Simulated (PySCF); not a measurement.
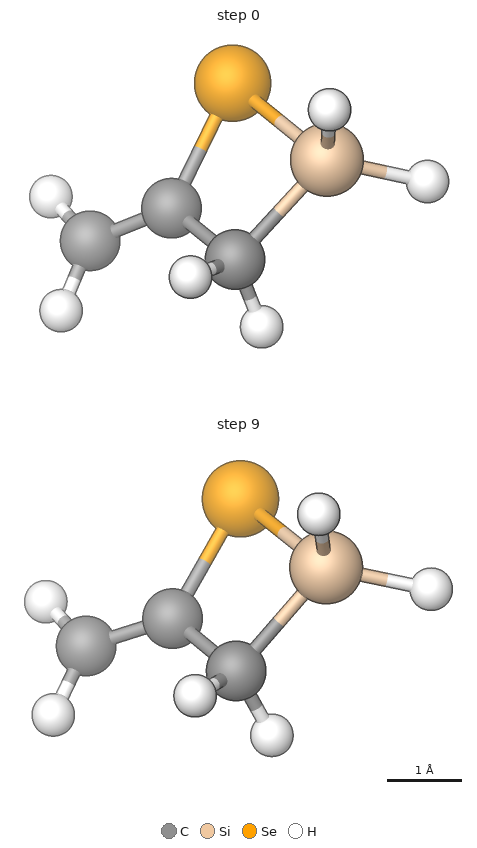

The structure of C3H6SeSi before (top) and after (bottom) a relaxation, at one scale.

A ball-and-stick model, seen at a tilt.

The start comes from GFN2-xTB. Its atoms were then displaced at random by about 0.01 Å.

Theory: PySCF 2.14.0, density-fitted response routines, PBE0-D3(BJ)/def2-SVP geometry optimisation, gas phase. 

Q: What changed between the two?

A: The atom that moves furthest after the best rigid fit is the Se atom (0.23 Å). Largest moves by element: Se 0.23 Å, H 0.22 Å, C 0.11 Å, Si 0.02 Å. Some distances before and after: C–H 1.072 → 1.103 Å, C–Si 1.867 → 1.896 Å, H–Si 1.471 → 1.493 Å, Se–Si 2.272 → 2.290 Å. Bond angles that change, for instance: Si–C–H 116.1° → 111.4°, C–C–H 109.3° → 113.0°, Se–Si–H 113.1° → 116.1°. After 9 geometry steps the energy has fallen by 0.083 eV.

Cost: the PBE0-D3(BJ)/def2-SVP geometry optimisation behind this (11 atoms in its input) took 60 s of wall time on one thread of Arm Neoverse V2, with a peak memory of 0.51 GiB. The host was shared with other jobs, which can slow a run.
